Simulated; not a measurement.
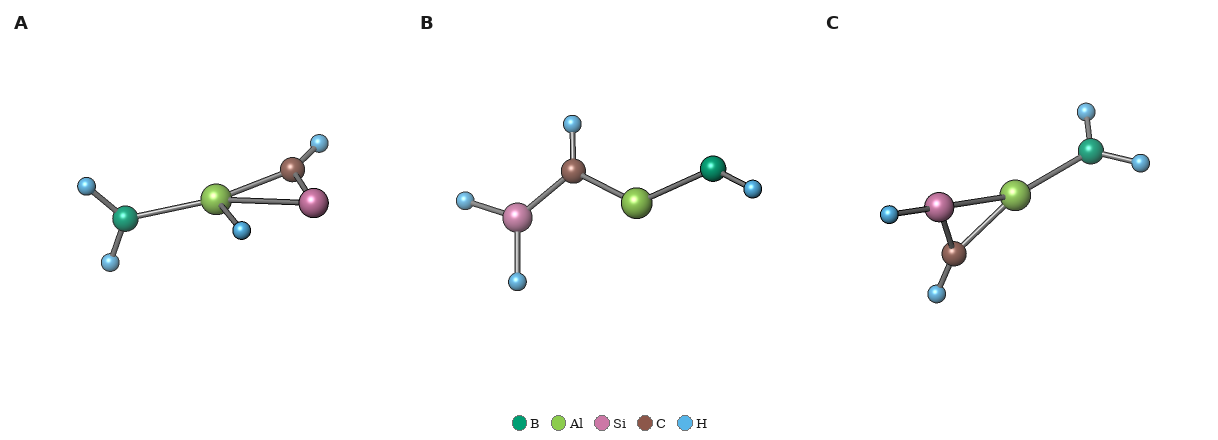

3 stationary structures of one formula. Geometries: PBE0-D4/def2-TZVP. Electronic energies: B3LYP-D4/def2-TZVPP, without zero-point energy. No frequency run is at hand to confirm each as a minimum. Each is one conformer, not always the lowest.

Which structure is the most stable?

Answer. A is lowest (Cs); C lies 11.6 kcal/mol above it (Cs), B lies 47.2 kcal/mol above it (Cs).

Timing: 3 timed runs behind this (B3LYP-D4/def2-TZVPP; inputs of 8 atoms) took 3 to 3.2 s of wall time each, on 2 threads of Arm Neoverse V1. The hosts were shared, and the program was a development build.
